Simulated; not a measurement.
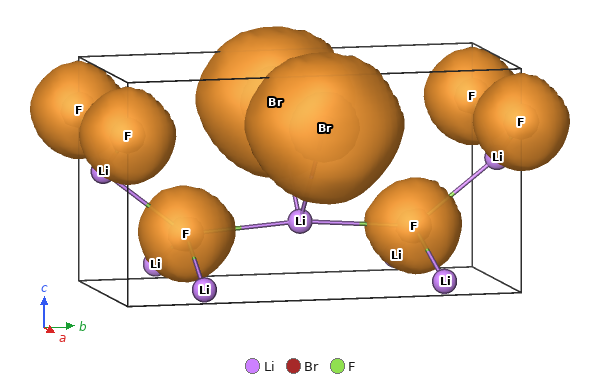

Figure. Li4BrF3. Isosurface of the ELF at 0.7 (orange), seen slightly off an axis. Core shells and regions of very low density are left out. Sticks mark near contacts.

Space group Pmm2; a generated structure, not necessarily the stable one.

Method: DFT PBE, scalar-relativistic, plane waves, PAW.

Core electrons are frozen (PAW), and the valence fields are smoothed inside the atomic spheres.

```
Li Br F
1.0
     3.50139    0.00000    0.00000
     0.00000    7.27747    0.00000
     0.00000    0.00000    4.04449
Li Br F
4 1 3
Direct
  0.00000 0.19503 0.06278
  0.50000 0.00000 0.54631
  0.00000 0.80497 0.06278
  0.50000 0.50000 0.29254
  0.00000 0.50000 0.76868
  0.50000 0.21040 0.25301
  0.00000 0.00000 0.76087
  0.50000 0.78960 0.25301
```

### What do the ELF domains correspond to?

The surface consists of one region wrapped around Br (its valence shell) and three regions wrapped around F (the valence shell of each), counted in one cell of 8 atoms. Regions shared between cells count once.

Values along some short contacts:
Li–F (1.87 Å): the ELF peaks at about 0.80 in the valence shell of F, 0.6 Å from its nucleus, and falls to about 0 next to Li: a largely ionic contact. Li–Br (2.52 Å): the ELF is about 0.80 at the midpoint (a largely ionic contact).

The PBE cell relaxation behind this (8 atoms in its input) needed 51 s of wall time on one thread of Intel Xeon 6975P-C (Granite Rapids), with a peak memory of 0.46 GiB. Command: `dft run input.yaml --threads 1 --pin off --max-ram 2560MiB --backend cpu --events-out ev --progress --plain --runs-dir out`. The host was shared, and the program was a development build.
